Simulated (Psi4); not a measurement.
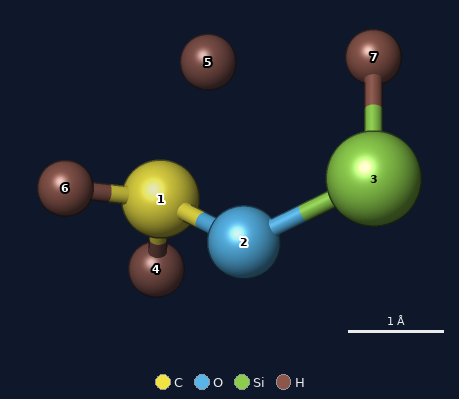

The input geometry (ball-and-stick view, seen at a tilt; atoms are numbered from 1 in the order of the input). Sticks are drawn by distance; a stretched bond gets none, so the picture shows separate pieces. Bond lengths as drawn: C–H 1.09 Å, C–O 1.41 Å, H–Si 1.55 Å and O–Si 1.64 Å.

Energy and gradient calculation of CH₄OSi

The run: energy and gradient calculation of CH₄OSi. Method and program: HF/aug-cc-pVDZ, RHF (Psi4 1.11).

A bond length was changed on purpose from its optimised value.

Input file (ch4osi.py):
```python
import psi4

psi4.set_memory('2200 MB')
psi4.set_num_threads(1)
psi4.core.set_output_file('output.dat', False)

with open('ch4osi.xyz') as f:
    atoms = ''.join(f.readlines()[2:])
mol = psi4.geometry('0 1\n' + atoms + 'symmetry c1')

psi4.set_options({
    'basis': 'aug-cc-pVDZ',
    'puream': True,
    'e_convergence': 1e-09,
    'd_convergence': 1e-08,
    'scf_type': 'pk',
})

E, wfn = psi4.gradient("scf", return_wfn=True)
print('gradient / Eh bohr^-1')
print(E.np.round(6))
print(f'energy = {wfn.energy():.10f} Eh')
for k, v in sorted(psi4.core.scalar_variables().items()):
    print(f'{k:45s} {v:18.10f}')
```

File ch4osi.xyz:
```
7
CH4OSi
C     -0.990525     0.454498    -0.073386
O     -0.921325    -0.477502     0.982714
Si     0.318775    -1.418302     1.495014
H     -1.774525     0.149798    -0.770386
H      0.443800     0.547500    -0.868700
H     -1.247425     1.436498     0.330514
H      1.363575    -0.946602     0.449214
```

Run on 1 thread of Intel Xeon (Granite Rapids), 64 GiB of memory available, shared host.

Launched with:
```bash
python ch4osi.py
```

Output:
```
gradient() will perform analytic gradient computation.

   => Loading Basis Set <=

    Name: AUG-CC-PVDZ
    Role: ORBITAL
    Keyword: BASIS

         ---------------------------------------------------------
                                   SCF
                              RHF Reference
                        1 Threads,   2098 MiB Core
         ---------------------------------------------------------

  ==> Geometry <==

    Molecular point group: c1
    Full point group: C1

    Geometry (in Angstrom), charge = 0, multiplicity = 1:

       Center              X                  Y                   Z               Mass
    ------------   -----------------  -----------------  -----------------  -----------------
         C           -0.675065698378     1.132243762600    -1.003297462541    12.000000000000
         O           -0.605865698378     0.200243762600     0.052802537459    15.994914619570
         SI           0.634234301622    -0.740556237400     0.565102537459    27.976926534650
         H           -1.459065698378     0.827543762600    -1.700297462541     1.007825032230
         H            0.759259301622     1.225245762600    -1.798611462541     1.007825032230
         H           -0.931965698378     2.114243762600    -0.599397462541     1.007825032230
         H            1.679034301622    -0.268856237400    -0.480697462541     1.007825032230

  Running in c1 symmetry.

  Rotational constants: A =      1.40991  B =      0.19917  C =      0.18043 [cm^-1]
  Rotational constants: A =  42267.99598  B =   5970.81840  C =   5409.28904 [MHz]
  Nuclear repulsion =   99.458630554430599

  Charge       = 0
  Multiplicity = 1
  Electrons    = 32
  Nalpha       = 16
  Nbeta        = 16

  ==> Algorithm <==

  SCF Algorithm Type is PK.
  DIIS enabled.
  MOM disabled.
  Fractional occupation disabled.
  Guess Type is SAD.
  Energy threshold   = 1.00e-09
  Density threshold  = 1.00e-08
  Integral threshold = 1.00e-12

  ==> Primary Basis <==

  Basis Set: AUG-CC-PVDZ
    Blend: AUG-CC-PVDZ
    Number of shells: 49
    Number of basis functions: 109
    Number of Cartesian functions: 115
    Spherical Harmonics?: true
    Max angular momentum: 2

  ==> Integral Setup <==

  Using in-core PK algorithm.
   Calculation information:
      Number of atoms:                   7
      Number of AO shells:              49
      Number of primitives:            131
      Number of atomic orbitals:       115
      Number of basis functions:       109

      Integral cutoff                 1.00e-12
      Number of threads:                 1

  Performing in-core PK
  Using 35946020 doubles for integral storage.
  We computed 750860 shell quartets total.
  Whereas there are 750925 unique shell quartets.

  ==> DiskJK: Disk-Based J/K Matrices <==

    J tasked:                  Yes
    K tasked:                  Yes
    wK tasked:                  No
    Memory [MiB]:             1573
    Schwarz Cutoff:          1E-12

  Minimum eigenvalue in the overlap matrix is 5.1573279566E-04.
  Reciprocal condition number of the overlap matrix is 5.2753729863E-05.
    Using symmetric orthogonalization.

  ==> Pre-Iterations <==

  SCF Guess: Superposition of Atomic Densities via on-the-fly atomic UHF (no occupation information).

   -------------------------
    Irrep   Nso     Nmo
   -------------------------
     A        109     109
   -------------------------
    Total     109     109
   -------------------------

  ==> Iterations <==

                        Total Energy        Delta E     RMS |[F,P]|

   @RHF iter SAD:  -402.89843577531104   -4.02898e+02   0.00000e+00
   @RHF iter   1:  -403.79415771792793   -8.95722e-01   3.81760e-03 ADIIS/DIIS
   @RHF iter   2:  -403.85320035344239   -5.90426e-02   2.84383e-03 ADIIS/DIIS
   @RHF iter   3:  -403.89322011404630   -4.00198e-02   4.16781e-04 ADIIS/DIIS
   @RHF iter   4:  -403.89498219585494   -1.76208e-03   1.10937e-04 ADIIS/DIIS
   @RHF iter   5:  -403.89514335324441   -1.61157e-04   4.12554e-05 DIIS
   @RHF iter   6:  -403.89516971445312   -2.63612e-05   1.20941e-05 DIIS
   @RHF iter   7:  -403.89517391752872   -4.20308e-06   3.02597e-06 DIIS
   @RHF iter   8:  -403.89517416000120   -2.42472e-07   5.71100e-07 DIIS
   @RHF iter   9:  -403.89517416788198   -7.88077e-09   1.16602e-07 DIIS
   @RHF iter  10:  -403.89517416820684   -3.24860e-10   3.05620e-08 DIIS
   @RHF iter  11:  -403.89517416822764   -2.08047e-11   7.71729e-09 DIIS
  Energy and wave function converged.

  ==> Post-Iterations <==

    Orbital Energies [Eh]
    ---------------------

    Doubly Occupied:

       1A    -68.820754     2A    -20.593850     3A    -11.342861
       4A     -6.161201     5A     -4.264171     6A     -4.264152
       7A     -4.261383     8A     -1.380729     9A     -0.929159
      10A     -0.701344    11A     -0.648871    12A     -0.637313
      13A     -0.522039    14A     -0.484451    15A     -0.421219
      16A     -0.331724

    Virtual:

      17A      0.022175    18A      0.035568    19A      0.054858
      20A      0.058448    21A      0.061986    22A      0.072085
      23A      0.090621    24A      0.106848    25A      0.121313
      26A      0.130900    27A      0.151852    28A      0.152422
      29A      0.161651    30A      0.180447    31A      0.198935
      32A      0.215769    33A      0.225211    34A      0.257331
      35A      0.270154    36A      0.290152    37A      0.309785
      38A      0.326838    39A      0.338950    40A      0.352804
      41A      0.375186    42A      0.381377    43A      0.394617
      44A      0.404847    45A      0.404882    46A      0.454939
      47A      0.462947    48A      0.476079    49A      0.496273
      50A      0.512332    51A      0.523662    52A      0.539641
      53A      0.570034    54A      0.573531    55A      0.586200
      56A      0.615467    57A      0.616205    58A      0.654433
      59A      0.664072    60A      0.699564    61A      0.724168
      62A      0.728109    63A      0.747942    64A      0.756409
      65A      0.765726    66A      0.774688    67A      0.832673
      68A      0.909075    69A      0.968572    70A      0.979323
      71A      0.996686    72A      1.034274    73A      1.087098
      74A      1.106437    75A      1.174088    76A      1.214024
      77A      1.323344    78A      1.349768    79A      1.404946
      80A      1.470371    81A      1.518093    82A      1.615810
      83A      1.648752    84A      1.730389    85A      1.760742
      86A      1.780058    87A      1.881365    88A      1.887787
      89A      1.949672    90A      1.978130    91A      2.023591
      92A      2.030419    93A      2.169371    94A      2.198915
      95A      2.228940    96A      2.254027    97A      2.304121
      98A      2.393348    99A      2.435935   100A      2.504643
     101A      2.591066   102A      2.881763   103A      2.882128
     104A      3.137212   105A      3.694064   106A      3.740750
     107A      3.818099   108A      3.845007   109A      3.949857

    Final Occupation by Irrep:
              A
    DOCC [    16 ]
    NA   [    16 ]
    NB   [    16 ]

  @RHF Final Energy:  -403.89517416822764

   => Energetics <=

    Nuclear Repulsion Energy =             99.4586305544305986
    One-Electron Energy =                -755.1771700260970874
    Two-Electron Energy =                 251.8233653034388908
    Total Energy =                       -403.8951741682276406

Computation Completed

Properties will be evaluated at   0.000000,   0.000000,   0.000000 [a0]

Properties computed using the SCF density matrix

 Multipole Moments:

 ------------------------------------------------------------------------------------
     Multipole            Electronic (a.u.)      Nuclear  (a.u.)        Total (a.u.)
 ------------------------------------------------------------------------------------

 L = 1.  Multiply by 2.5417464519 to convert [e a0] to [Debye]
 Dipole X            :         -0.1678069            0.0552228           -0.1125841
 Dipole Y            :         -3.2898146            3.6392391            0.3494245
 Dipole Z            :          3.9265354           -4.2801027           -0.3535673
 Magnitude           :                                                    0.5096886

 ------------------------------------------------------------------------------------

	total time  =          4 seconds =       0.07 minutes

         ------------------------------------------------------------
                                   SCF GRAD
         ------------------------------------------------------------

  ==> Geometry <==

    Molecular point group: c1
    Full point group: C1

    Geometry (in Angstrom), charge = 0, multiplicity = 1:

       Center              X                  Y                   Z               Mass
    ------------   -----------------  -----------------  -----------------  -----------------
         C           -0.675065698378     1.132243762600    -1.003297462541    12.000000000000
         O           -0.605865698378     0.200243762600     0.052802537459    15.994914619570
         SI           0.634234301622    -0.740556237400     0.565102537459    27.976926534650
         H           -1.459065698378     0.827543762600    -1.700297462541     1.007825032230
         H            0.759259301622     1.225245762600    -1.798611462541     1.007825032230
         H           -0.931965698378     2.114243762600    -0.599397462541     1.007825032230
         H            1.679034301622    -0.268856237400    -0.480697462541     1.007825032230

  Nuclear repulsion =   99.458630554430599

  ==> Basis Set <==

  Basis Set: AUG-CC-PVDZ
    Blend: AUG-CC-PVDZ
    Number of shells: 49
    Number of basis functions: 109
    Number of Cartesian functions: 115
    Spherical Harmonics?: true
    Max angular momentum: 2

  ==> DirectJKGrad: Integral-Direct SCF Gradients <==

    Gradient:                    1
    J tasked:                  Yes
    K tasked:                  Yes
    wK tasked:                  No
    Integrals threads:           1
    Schwarz Cutoff:          1E-12

  -Total Gradient:
     Atom            X                  Y                   Z
    ------   -----------------  -----------------  -----------------
       1       -0.056451528147     0.004937566445     0.021199000602
       2        0.007560553996    -0.026266875503     0.027157893392
       3       -0.018322154952     0.011018064812    -0.004211547014
       4       -0.011357802777     0.001077341900     0.003860756934
       5        0.088348430779     0.004360024738    -0.047391586788
       6       -0.011242588870     0.001393828907     0.004133316100
       7        0.001465089971     0.003480048701    -0.004747833224

	total time  =          7 seconds =       0.12 minutes
```

Standard output:
```
gradient / Eh bohr^-1
[[-0.056452  0.004938  0.021199]
 [ 0.007561 -0.026267  0.027158]
 [-0.018322  0.011018 -0.004212]
 [-0.011358  0.001077  0.003861]
 [ 0.088348  0.00436  -0.047392]
 [-0.011243  0.001394  0.004133]
 [ 0.001465  0.00348  -0.004748]]
energy = -403.8951741682 Eh
CURRENT ENERGY                                   -403.8951741682
CURRENT REFERENCE ENERGY                         -403.8951741682
DD SOLVATION ENERGY                                 0.0000000000
HF KINETIC ENERGY                                 403.3501549376
HF POTENTIAL ENERGY                              -807.2453291059
HF TOTAL ENERGY                                  -403.8951741682
HF VIRIAL RATIO                                     2.0013512310
NUCLEAR REPULSION ENERGY                           99.4586305544
ONE-ELECTRON ENERGY                              -755.1771700261
PCM POLARIZATION ENERGY                             0.0000000000
PE ENERGY                                           0.0000000000
SCF ITERATION ENERGY                             -403.8951741682
SCF ITERATIONS                                     11.0000000000
SCF TOTAL ENERGY                                 -403.8951741682
TWO-ELECTRON ENERGY                               251.8233653034
```

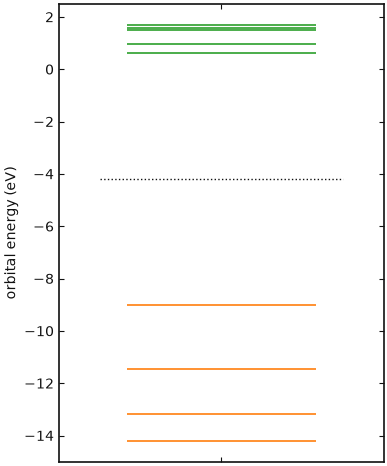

Orbital energies near the frontier; the dotted line parts filled from empty levels, and levels within 0.02 eV of each other stand side by side. Highest filled −9.03 eV, lowest empty 0.60 eV, 9.63 eV apart.

Results in brief:

- outcome: converged
- total energy: −403.895174 hartree
- basis functions: 109
- largest force: 5.160 eV/Å
- HOMO: −9.03 eV
- LUMO: 0.60 eV
- dipole moment: 1.30 D
- wall time: 12 s
- peak memory: 0.54 GiB
